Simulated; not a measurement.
**Single-point calculation of BC8**

BC8 (slab, 9 atoms in the cell), computed with DFT, PBE, dispersion d3bj, plane waves, PAW, PAW set soft_1, spin-polarised.

Figures and captions count atoms from 1; the log counts them from 0 in places.

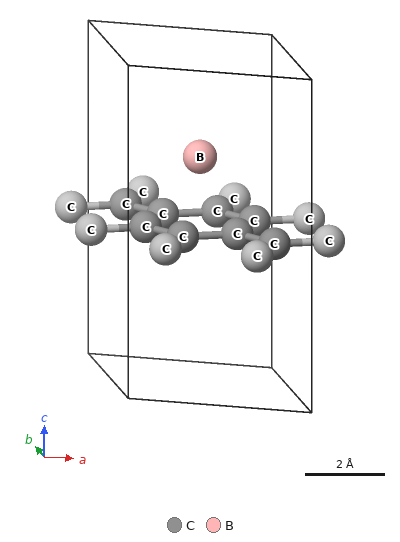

Fig. 1: The structure as given in the input (ball-and-stick view of the cell of the calculation, with the vacuum cut short, seen slightly off an axis; neighbours outside the cell are drawn fainter). An atom can appear more than once, as a periodic image.

### The input
```yaml
crystal:
  lattice:
    - [4.9314011433, 1.0e-10, 0.0]
    - [-2.4657005717, 4.2707186663, 0.0]
    - [0.0, 0.0, 15.5]
  atoms:
    - { symbol: C, position: [0.1666666667, 0.3333333333, 0.2580645161] }
    - { symbol: C, position: [0.1666666667, 0.8333333333, 0.2580645161] }
    - { symbol: C, position: [0.6666666667, 0.3333333333, 0.2580645161] }
    - { symbol: C, position: [0.6666666667, 0.8333333333, 0.2580645161] }
    - { symbol: C, position: [0.3333333333, 0.1666666667, 0.2580645161] }
    - { symbol: C, position: [0.3333333333, 0.6666666667, 0.2580645161] }
    - { symbol: C, position: [0.8333333333, 0.1666666667, 0.2580645161] }
    - { symbol: C, position: [0.8333333333, 0.6666666667, 0.2580645161] }
    - { symbol: B, position: [0.5, 0.5, 0.3723384647], spin: 1.0 }
basis:
  ecutwfc: "550 eV"
kpoints:
  mp_grid: { grid: [6, 6, 1] }
hamiltonian:
  xc: pbe
  pseudopotentials: { kind: paw, paw: { folder: soft_1 } }
  dispersion: d3bj
scf:
  occupations: { method: gaussian, width: 0.1 }
output:
  forces: true
  eigenvalues: true
magnetization:
  spin_polarized: true
efield:
  axis: 3
  dipole_correction: true
  ramp_width: 0.04
```

Run as:
```bash
dft run input.yaml --threads 1 --pin off --max-ram 3072MiB --backend cpu --events-out ev --progress --plain --runs-dir out
```

### The program's output
```
Engine: dft, x86_64-unknown-linux-gnu
Pseudopotentials: kind: paw
Pseudopotential: C, paw, valence charge 4, recommended cutoff 420 eV (normal), [file]
Pseudopotential: B, paw, valence charge 3, recommended cutoff 420 eV (normal), [file]
Functional definition: PBE
  parameter kappa = 0.804
  parameter beta = 0.06672455060314922
  exchange = pbe_x(kappa = kappa, mu = beta*pi^2/3)
  correlation = pbe_c(beta = beta)
Crystal: 9 atoms, lattice volume = 326.440 Å³
Basis set: ecut = 550 eV, 9551 PW (Γ), exchange–correlation on 80×80×240 points (8 copies of the dense FFT grid, shifted against one another)
Bands: 27, of which v1, the nominal top of the filled ones, is band 18 counted from 1 (17 counted from 0)
Symmetry: 12 space group operations
k-points: 7 of 36
Non-local potential: C, projectors of the file, l = 0: 2, l = 1: 2, l = 2: 1
Non-local potential: B, projectors of the file, l = 0: 2, l = 1: 2, l = 2: 1
PAW form: soft (Blöchl's): semilocal exchange-correlation on the pseudo side does not see the compensation charge
PAW one-centre angular grid: C, 110 points (default); XC on 64 Gauss nodes
PAW one-centre angular grid: B, 110 points (default); XC on 64 Gauss nodes
Initial density: superposition of atomic densities (neutral atoms: chi_scale 0, normalization atom)
Starting moments: Σ|m| = 1 μB on 1 of 9 sites
Initial wavefunctions: pseudopotential atomic-orbital guess
Functional: x = pbe(κ = 0.804, μ = 0.2195149727645171), c = pbe(β = 0.06672455060314922)
SCF iter   1: F=—  HF=-2163.886948 eV  |F-HF|=—  |Δ(HF+E_count)|=         —  Δρ=3.24e-2 (↑3.24e-2 ↓3.02e-2)  dr2=1.49e1  dr2_m=1.31e-1  M=0.129 μB ∫|m|=0.159 μB  β_m=0.30  ethr=3.10e-3  p=0.000 e·Å  D=2.48e-7 V/Å  ΔV_dip=-0.00 eV  dr2_dipole=2.84e-1  V_vac-E_F(+/−)=6.94/6.94 eV  ⟨swp⟩=9.4  Hψ=2472  notcnv=0  defer=2
efield: sawtooth ramp at fractional position 0.7952 (placed from the atoms, in the widest stretch of the axis that holds none; the zero of the levels goes with the place), width 0.0400; the density the first Hamiltonian is built on has a dipole p = 0.000 e·Å; the dipole correction subtracts the counter field D = 2.48e-7 V/Å, which shifts the + side's vacuum level by -0.00 eV against the − side's; the planar-averaged density in the ramp window peaks in size at 3.0e-7 e/Å³
preconditioner: auto → Resta (q_TF=auto, 1.880 Å⁻¹)  ε∞=1.7  [insulator: Δε(μ)=0.236 eV  Ē_g=14.718 eV  σ=0.100 eV  W_gap=0.69  n_scr=38 (ndim 8)  ℏωp=12.0 eV  f_vac=0.661  D(μ)=0.97/eV (n_scr^D=2)  ε∞_Penn≈1.7  vacuum switching on, ρ_ref=1.6e-2 e/Å³]
spin=Collinear: Resta preconditioning applied to the charge; magnetization (m = ρ↑ − ρ↓) channel mixes plain (no charge-response kernel on spin).
SCF iter   2: F=—  HF=-2160.270562 eV  |F-HF|=—  |Δ(HF+E_count)|=    3.62e0  Δρ=1.94e-2 (↑1.91e-2 ↓1.94e-2)  dr2=3.90e0  dr2_m=3.70e-2  M=0.425 μB ∫|m|=0.458 μB  β_m=0.30  ethr=3.10e-3  p=0.197 e·Å  D=1.09e-1 V/Å  ΔV_dip=-1.69 eV  dr2_dipole=1.45e-1  V_vac-E_F(+/−)=4.84/6.53 eV  ⟨swp⟩=3.0  Hψ=875  notcnv=0  defer=59  κ⁻¹=1.0e0(r=1)
preconditioner: auto → LDOS  [metal: Δε(μ)=0.068 eV  Ē_g=14.019 eV  σ=0.100 eV  W_gap=0.37  n_scr=38 (ndim 8)  ℏωp=12.2 eV  f_vac=0.672  D(μ)=2.75/eV (n_scr^D=6)]
spin=Collinear: LDOS preconditioning applied to the charge; magnetization (m = ρ↑ − ρ↓) channel mixes plain (no charge-response kernel on spin).
SCF iter   3: F=—  HF=-2159.343267 eV  |F-HF|=—  |Δ(HF+E_count)|=   9.27e-1  Δρ=1.22e-2 (↑1.14e-2 ↓1.22e-2)  dr2=1.71e0  dr2_m=1.56e-2  M=0.476 μB ∫|m|=0.505 μB  β_m=0.30  ethr=3.10e-3  p=0.132 e·Å  D=7.30e-2 V/Å  ΔV_dip=-1.13 eV  dr2_dipole=1.94e-1  V_vac-E_F(+/−)=4.51/5.64 eV  ⟨swp⟩=3.1  Hψ=814  notcnv=0  defer=58  κ⁻¹=3.9e-2(r=2)
SCF iter   4: F=—  HF=-2158.794161 eV  |F-HF|=—  |Δ(HF+E_count)|=   5.49e-1  Δρ=4.01e-3 (↑4.01e-3 ↓3.38e-3)  dr2=1.41e-1  dr2_m=1.85e-2  M=0.287 μB ∫|m|=0.321 μB  β_m=0.30  ethr=3.10e-3  p=-0.131 e·Å  D=-7.28e-2 V/Å  ΔV_dip=1.13 eV  dr2_dipole=1.61e-2  V_vac-E_F(+/−)=4.94/3.82 eV  ⟨swp⟩=3.0  Hψ=724  notcnv=0  defer=54  κ⁻¹=1.5e-3(r=3)
SCF iter   5: F=—  HF=-2158.833099 eV  |F-HF|=—  |Δ(HF+E_count)|=   3.89e-2  Δρ=2.99e-3 (↑1.55e-3 ↓2.99e-3)  dr2=1.08e-1  dr2_m=6.81e-3  M=0.361 μB ∫|m|=0.384 μB  β_m=0.30  ethr=4.03e-4  p=-0.075 e·Å  D=-4.15e-2 V/Å  ΔV_dip=0.64 eV  dr2_dipole=1.75e-2  V_vac-E_F(+/−)=4.56/3.91 eV  ⟨swp⟩=3.6  Hψ=751  notcnv=0  defer=42  κ⁻¹=3.7e-4(r=4)
SCF iter   6: F=—  HF=-2158.837490 eV  |F-HF|=—  |Δ(HF+E_count)|=   4.39e-3  Δρ=1.94e-3 (↑1.94e-3 ↓1.51e-3)  dr2=1.05e-2  dr2_m=7.74e-3  M=0.246 μB ∫|m|=0.274 μB  β_m=0.30  ethr=3.08e-4  p=-0.128 e·Å  D=-7.11e-2 V/Å  ΔV_dip=1.10 eV  dr2_dipole=1.82e-3  V_vac-E_F(+/−)=4.76/3.66 eV  ⟨swp⟩=2.2  Hψ=521  notcnv=0  defer=42  κ⁻¹=2.1e-5(r=5)
SCF iter   7: F=—  HF=-2158.843627 eV  |F-HF|=—  |Δ(HF+E_count)|=   6.14e-3  Δρ=1.31e-3 (↑1.31e-3 ↓1.25e-3)  dr2=7.63e-4  dr2_m=4.71e-3  M=0.227 μB ∫|m|=0.252 μB  β_m=0.30  ethr=3.01e-5  p=-0.118 e·Å  D=-6.56e-2 V/Å  ΔV_dip=1.02 eV  dr2_dipole=1.05e-4  V_vac-E_F(+/−)=4.69/3.67 eV  ⟨swp⟩=1.9  Hψ=479  notcnv=0  defer=42  κ⁻¹=1.2e-5(r=6)
SCF iter   8: F=—  HF=-2158.847692 eV  |F-HF|=—  |Δ(HF+E_count)|=   4.07e-3  Δρ=1.07e-3 (↑9.56e-4 ↓1.07e-3)  dr2=2.01e-4  dr2_m=3.05e-3  M=0.207 μB ∫|m|=0.229 μB  β_m=0.30  ethr=2.18e-6  p=-0.112 e·Å  D=-6.22e-2 V/Å  ΔV_dip=0.96 eV  dr2_dipole=1.56e-5  V_vac-E_F(+/−)=4.65/3.69 eV  ⟨swp⟩=2.2  Hψ=604  notcnv=0  defer=42  κ⁻¹=6.4e-7(r=7)
SCF iter   9: F=—  HF=-2158.850321 eV  |F-HF|=—  |Δ(HF+E_count)|=   2.63e-3  Δρ=8.57e-4 (↑8.57e-4 ↓8.51e-4)  dr2=2.41e-5  dr2_m=2.18e-3  M=0.184 μB ∫|m|=0.204 μB  β_m=0.78  ethr=5.74e-7  p=-0.113 e·Å  D=-6.25e-2 V/Å  ΔV_dip=0.97 eV  dr2_dipole=3.87e-6  V_vac-E_F(+/−)=4.65/3.68 eV  ⟨swp⟩=2.1  Hψ=501  notcnv=0  defer=42
Mixer restart at iter 9: flushing history
spin-set hold released at iteration 9 (site moments contracting): the magnetisation degrees of freedom join the quasi-Newton model from the next iteration; the mixer history was flushed
SCF iter  10: F=—  HF=-2158.854561 eV  |F-HF|=—  |Δ(HF+E_count)|=   4.24e-3  Δρ=5.64e-4 (↑5.64e-4 ↓4.94e-4)  dr2=1.68e-4  dr2_m=8.25e-4  M=0.134 μB ∫|m|=0.149 μB  β_m=0.53  ethr=6.88e-8  p=-0.113 e·Å  D=-6.24e-2 V/Å  ΔV_dip=0.97 eV  dr2_dipole=2.99e-5  V_vac-E_F(+/−)=4.64/3.67 eV  ⟨swp⟩=3.5  Hψ=806  notcnv=0  defer=42
density mixer auto → msr1: a metal under ldos (density of states about μ 0.51 of a free-electron gas's, 38 screened modes)
SCF iter  11: F=—  HF=-2158.856647 eV  |F-HF|=—  |Δ(HF+E_count)|=   2.09e-3  Δρ=2.54e-4 (↑2.54e-4 ↓2.18e-4)  dr2=1.83e-4  dr2_m=1.53e-4  M=0.066 μB ∫|m|=0.073 μB  β_m=0.76  ethr=6.88e-8  p=-0.111 e·Å  D=-6.17e-2 V/Å  ΔV_dip=0.96 eV  dr2_dipole=3.56e-5  V_vac-E_F(+/−)=4.62/3.66 eV  ⟨swp⟩=3.6  Hψ=836  notcnv=0  defer=42
SCF iter  12: F=—  HF=-2158.857012 eV  |F-HF|=—  |Δ(HF+E_count)|=   3.65e-4  Δρ=1.07e-4 (↑1.07e-4 ↓9.38e-5)  dr2=4.58e-5  dr2_m=2.63e-5  M=0.034 μB ∫|m|=0.036 μB  β_m=0.88  ethr=6.88e-8  p=-0.110 e·Å  D=-6.07e-2 V/Å  ΔV_dip=0.94 eV  dr2_dipole=6.65e-6  V_vac-E_F(+/−)=4.60/3.66 eV  ⟨swp⟩=3.0  Hψ=806  notcnv=0  defer=42
SCF iter  13: F=—  HF=-2158.857106 eV  |F-HF|=—  |Δ(HF+E_count)|=   9.43e-5  Δρ=3.33e-5 (↑3.05e-5 ↓3.33e-5)  dr2=3.17e-6  dr2_m=2.62e-6  M=0.012 μB ∫|m|=0.013 μB  β_m=0.94  ethr=6.88e-8  p=-0.109 e·Å  D=-6.02e-2 V/Å  ΔV_dip=0.93 eV  dr2_dipole=2.61e-7  V_vac-E_F(+/−)=4.60/3.66 eV  ⟨swp⟩=3.4  Hψ=796  notcnv=0  defer=42
SCF iter  14: F=—  HF=-2158.857119 eV  |F-HF|=—  |Δ(HF+E_count)|=   1.27e-5  Δρ=8.65e-6 (↑7.96e-6 ↓8.65e-6)  dr2=5.72e-7  dr2_m=1.02e-7  M=0.002 μB ∫|m|=0.002 μB  β_m=0.97  ethr=9.05e-9  p=-0.108 e·Å  D=-6.01e-2 V/Å  ΔV_dip=0.93 eV  dr2_dipole=7.36e-8  V_vac-E_F(+/−)=4.59/3.66 eV  ⟨swp⟩=3.5  Hψ=812  notcnv=0  defer=42
SCF iter  15: F=—  HF=-2158.857119 eV  |F-HF|=—  |Δ(HF+E_count)|=   4.30e-7  Δρ=3.25e-6 (↑3.15e-6 ↓3.25e-6)  dr2=1.21e-7  dr2_m=1.54e-8  M=0.000 μB ∫|m|=0.000 μB  β_m=0.99  ethr=1.64e-9  p=-0.108 e·Å  D=-6.01e-2 V/Å  ΔV_dip=0.93 eV  dr2_dipole=1.53e-8  V_vac-E_F(+/−)=4.60/3.66 eV  ⟨swp⟩=2.1  Hψ=553  notcnv=0  defer=42
SCF iter  16: F=—  HF=-2158.857119 eV  |F-HF|=—  |Δ(HF+E_count)|=   7.08e-8  Δρ=1.01e-6 (↑9.14e-7 ↓1.01e-6)  dr2=1.27e-8  dr2_m=1.60e-9  M=0.000 μB ∫|m|=0.000 μB  β_m=0.98  ethr=2.86e-10  p=-0.109 e·Å  D=-6.02e-2 V/Å  ΔV_dip=0.93 eV  dr2_dipole=2.64e-9  V_vac-E_F(+/−)=4.60/3.66 eV  ⟨swp⟩=19.4  Hψ=2519  notcnv=0
SCF iter  17: F=—  HF=-2158.857119 eV  |F-HF|=—  |Δ(HF+E_count)|=   2.52e-8  Δρ=5.85e-7 (↑4.24e-7 ↓5.85e-7)  dr2=2.33e-9  dr2_m=4.86e-10  M=0.000 μB ∫|m|=0.000 μB  β_m=0.94  ethr=3.62e-11  p=-0.109 e·Å  D=-6.02e-2 V/Å  ΔV_dip=0.93 eV  dr2_dipole=2.62e-10  V_vac-E_F(+/−)=4.60/3.66 eV  ⟨swp⟩=7.6  Hψ=1318  notcnv=0
SCF iter  18: F=—  HF=-2158.857119 eV  |F-HF|=—  |Δ(HF+E_count)|=   3.36e-9  Δρ=2.17e-7 (↑1.87e-7 ↓2.17e-7)  dr2=5.94e-10  dr2_m=7.16e-11  M=0.000 μB ∫|m|=0.000 μB  β_m=0.97  ethr=6.67e-12  p=-0.109 e·Å  D=-6.02e-2 V/Å  ΔV_dip=0.93 eV  dr2_dipole=8.19e-11  V_vac-E_F(+/−)=4.60/3.66 eV  ⟨swp⟩=5.8  Hψ=1180  notcnv=0
SCF iter  19: F=-2158.857119 eV  HF=-2158.857119 eV  |F-HF|=1.36e-10  |Δ(HF+E_count)|=  2.82e-10  Δρ=6.67e-8 (↑6.67e-8 ↓2.95e-8)  dr2=2.54e-11  dr2_m=3.53e-12  M=-0.000 μB ∫|m|=0.000 μB  ethr=1.70e-12  p=-0.109 e·Å  D=-6.02e-2 V/Å  ΔV_dip=0.93 eV  dr2_dipole=1.88e-12  V_vac-E_F(+/−)=4.60/3.66 eV  ⟨swp⟩=4.1  Hψ=961  notcnv=0
SCF 1 converged in 19 iterations: F = -2158.857119 eV  dr2 = 2.54e-11
  greatest PAW one-centre occupation: 0.673 electrons in one spin orbital (limit 2), on the C atom at site 7 (counted from 0), in its partial waves of l = 0
```

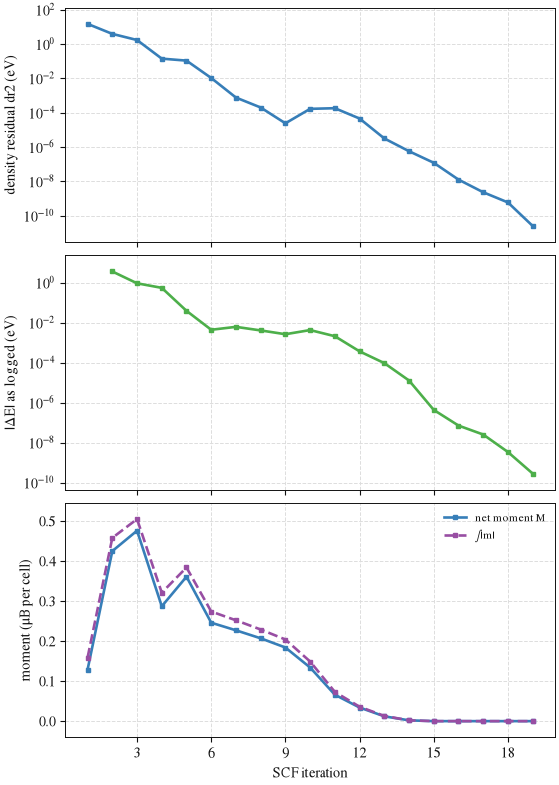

Fig. 2: Convergence of the self-consistent field: density residual dr2, size of the energy change and magnetic moment against the SCF iteration. The residual comes down, with one marked jump up, by a factor of about 7, at step 10. The net moment goes from 0.1 to 0.0 μB per cell, and ∫|m| falls to zero.

```
WARN: the starting moments were not kept: the SCF closed with an absolute magnetisation of 3.2e-6 μB, where they sum to 1 μB in size (1 site). That is at most 0.1 of that sum. Measured as dr2_m measures the in/out step, that magnetisation stands 1.8e-12 eV from none, at or under the dr2_threshold of 1.0e-7 eV: it is no larger than a step whose dr2_m would equal this threshold. The system may hold no moment; this SCF shows only that its start led to no more than that. To try another start: raise the starting moments (crystal.atoms[].spin, magnetization.per_species, magnetization.initial_magnetization, or on a non-collinear deck that types none of these the spinor_matrix: blocks that start its atoms; where the total moment is fixed, keep their sum and leave initial_magnetization as it is; typed ones take the place of any that the run laid by itself, positive ones on a crystal's lanthanoids without a Hubbard term where scf.initial_density.shell_occupations: [] is typed) or, if the notice of its spin-set hold's release reads "site moments contracting" or "site moments show no strong build", lengthen the hold (scf.mixing.spin_hold: { on: { confirm: 4 } }). Each may lead to a state that holds a moment. A second SCF, from the converged charge density, with the starting moments and any scf.initial_density.shell_occupations laid on it anew, would have followed, and was not run: the deck does not ask for one (magnetization.retry_lost_moments is false, the default). To let it run, set magnetization.retry_lost_moments: true and run the deck again, where that key's refused combinations let it; where memory then withholds it, that run's warning says so.
SCF converged after 19 iterations
Magnetization: -0.0000 μB (17.5000 up, 17.5000 down)
Absolute magnetization: 0.0000 μB (∫|ρ↑−ρ↓|, with the PAW one-centre terms)
Spin contamination: 0.0000 ħ² per cell (⟨S²⟩ above its minimum at these occupations)
Per-site moments (μB) at R_I (Å): [(4.847598809414335e-8, 0.5872238166230854), (-1.28455420866275e-7, 0.5872238166230854), (4.8475988090337625e-8, 0.5872238166230854), (4.84759880765135e-8, 0.5872238166230854), (4.847598808471078e-8, 0.5872238166230854), (4.8475988079399306e-8, 0.5872238166230854), (-1.2845542086613326e-7, 0.5872238166230854), (4.847598807456793e-8, 0.5872238166230854), (-1.3911739916032712e-7, 0.9373714552636198)]
Free energy (F): -2158.857119 eV
Harris-Foulkes:  -2158.857119 eV  (|F-HF|=1.36e-10)
Internal energy: -2158.842929 eV  (E = F + TS)
E sigma→0 (E₀):  -2158.850024 eV
Entropy (-TS):   -0.014191 eV (-1.577 meV/atom)
Fermi energy:    -1.224987 eV
Dipole field:    D = -0.060173 V/Å  (p = -0.108554 e·Å, saw-weighted, corrected)
Work function:   Φ+ = 4.5958 eV   Φ− = 3.6631 eV
Levels:          The Fermi level and band energies are counted from a zero that moves with the ramp; work functions are not
--- Per-component energies (eV) ---
  E_band       = -374.488940
  E_kinetic    = 744.290229
  E_local      = -10766.841011  (includes V_loc(G=0)·N_el)
  E_nonlocal   = 201.763626
  E_hartree    = 5004.402143
  E_xc         = -404.496166
  E_vxc        = -495.924025  (∫ρ·V_xc dr)
  E_paw        = -878.685601  (= ΣΔE_a)
  E_vpaw       = -65.043356  (= ΣTr[D̂ρ^β])
  E_aug_tail   = 0.000019  (compensation charges beyond the density's cutoff)
  E_efield     = 0.003266  (sawtooth field / dipole correction)
  E_vefield    = -1.538900  (∫n·V_field dr)
  E_ewald      = 3941.628683
  E_disp       = -0.908118  (pairwise vdW)
  E_smearing   = -0.014191  (= −TS)
  E_closure    = 0.000000  (closes the sum)
  Σ components = -2158.857119   (vs F -2158.857119, Δ=0.00e0)
--- Forces (eV/Å), atoms counted from 1 ---
  atom   1  C     -0.34888232    -0.20142730    -0.01144206
  atom   2  C     -0.00000000    -0.00000000     0.02295288
  atom   3  C      0.34888232    -0.20142730    -0.01144206
  atom   4  C     -0.00000000     0.40285461    -0.01144206
  atom   5  C      0.00000000    -0.40285461    -0.01144206
  atom   6  C     -0.34888232     0.20142730    -0.01144206
  atom   7  C      0.00000000     0.00000000     0.02295288
  atom   8  C      0.34888232     0.20142730    -0.01144206
  atom   9  B      0.00000000     0.00000000     0.02275397
  max |Σ_I F_I| component: 7.38e-6 eV/Å
--- Band table (eV; the first three rows and the last of 14) ---
  k-point 0 ↑: bands = ["-21.7092", "-16.5230", "-16.5230", "-16.0867", "-15.7060", "-15.2468", "-15.2468", "-10.4703", "-8.5542", "-8.4667", "-8.4667", "-5.2150", "-5.2150", "-5.0851", "-5.0712", "-5.0712", "-4.1341", "-1.4455", "-0.5069", "-0.5069", "1.1960", "1.1960", "1.7084", "2.6154", "3.4833", "3.6733", "5.1866"]
  k-point 1 ↑: bands = ["-21.5464", "-17.7164", "-16.8683", "-16.6851", "-14.8236", "-14.6313", "-13.8191", "-10.3014", "-9.0148", "-8.9654", "-8.3304", "-6.1628", "-5.7193", "-5.4476", "-5.2647", "-4.7145", "-4.2993", "-1.1367", "-0.2512", "0.3954", "0.9361", "1.1568", "1.9061", "2.8078", "3.6027", "3.9547", "5.3294"]
  k-point 2 ↑: bands = ["-21.0635", "-19.0940", "-17.2631", "-17.1539", "-13.5841", "-13.4749", "-11.7279", "-10.2628", "-10.1690", "-9.6923", "-7.8575", "-7.4847", "-7.2513", "-6.2306", "-5.4338", "-5.0888", "-3.9319", "-0.7679", "0.2872", "0.8274", "1.0748", "1.7278", "2.7249", "3.2519", "4.0675", "4.6432", "5.3629"]
  k-point 6 ↓: bands = ["-20.0840", "-19.5595", "-19.5595", "-14.6909", "-14.6909", "-12.7618", "-9.9420", "-9.9420", "-9.6328", "-9.2696", "-8.4809", "-8.4809", "-8.4405", "-7.5256", "-7.5256", "-3.9765", "-2.5466", "-2.5466", "0.6081", "0.6081", "1.4374", "4.2097", "4.2097", "4.2768", "4.6050", "4.6050", "4.6305"]
```

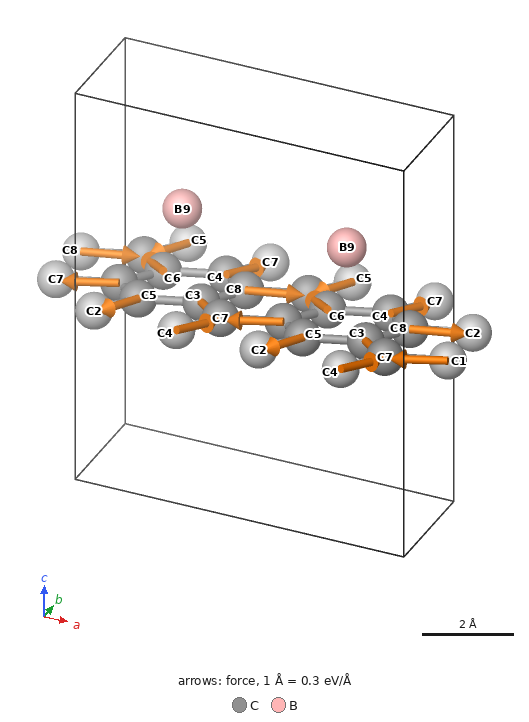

Fig. 3: Forces on the atoms as orange arrows (ball-and-stick view of the 2 × 1 repeat of the cell, with the vacuum cut short, seen slightly off an axis; neighbours outside the cell are drawn fainter; atoms are numbered from 1 in the order of the input); the smallest are left out. The largest act on C1, C3, C4, C5, C6, C8 (0.40 eV/Å). The geometry is not a stationary point of this energy.

### Summary

```json
{"quantity": "outcome", "value": "converged"}
{"quantity": "electrons treated", "value": "35"}
{"quantity": "free energy", "value": "−2158.8571 eV"}
{"quantity": "Fermi energy", "value": "−1.225 eV"}
{"quantity": "gap on the k-point mesh", "value": "none (metallic)"}
{"quantity": "net moment of the cell", "value": "0.00 μB"}
{"quantity": "integrated absolute moment", "value": "0.00 μB"}
{"quantity": "largest force (length of the vector)", "value": "0.403 eV/Å"}
{"quantity": "hardware", "value": "1 thread of Intel Xeon @ 2.50GHz (Skylake/Cascade Lake), 32 GiB of memory available, shared host"}
{"quantity": "wall time", "value": "38 s"}
{"quantity": "peak memory", "value": "0.65 GiB"}
```

### Notes

Settings chosen away from the usual ones: basis.ecutwfc set to 550 eV (from 420). Warnings of the run: some starting moments were not kept.
